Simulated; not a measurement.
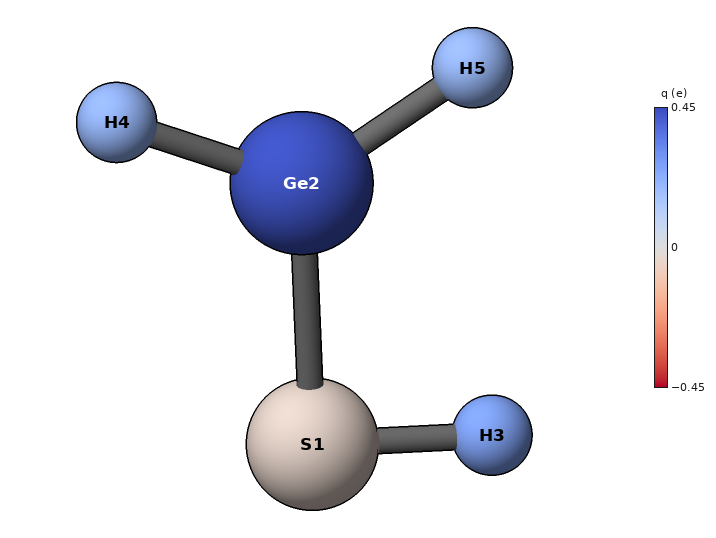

Atoms are coloured by their Mulliken charges. The species has charge +1 and is a spin singlet. The computed structure is the end point of a PBE0-D4/def2-TZVP optimisation. No frequency run is at hand to confirm it as a minimum. Level of theory: RKS PBE0-D4/def2-TZVP.

Which atom carries the highest charge (most positive or least negative)?

Answer. Ge2 (0.43 e).

And the lowest?

Answer. S1 (−0.04 e).

Give the Mulliken charges atom by atom.

| atom | value (e) |
| --- | --- |
| S1 | −0.04 |
| Ge2 | 0.43 |
| H3 | 0.24 |
| H4 | 0.19 |
| H5 | 0.18 |

Mulliken values depend strongly on the basis set and can even reverse the polarity of a bond.

The PBE0-D4/def2-TZVP run behind this (5 atoms in its input) took 8.5 s of wall time on 2 threads of Arm Neoverse V1. The host was shared with other jobs. The program was a development build.
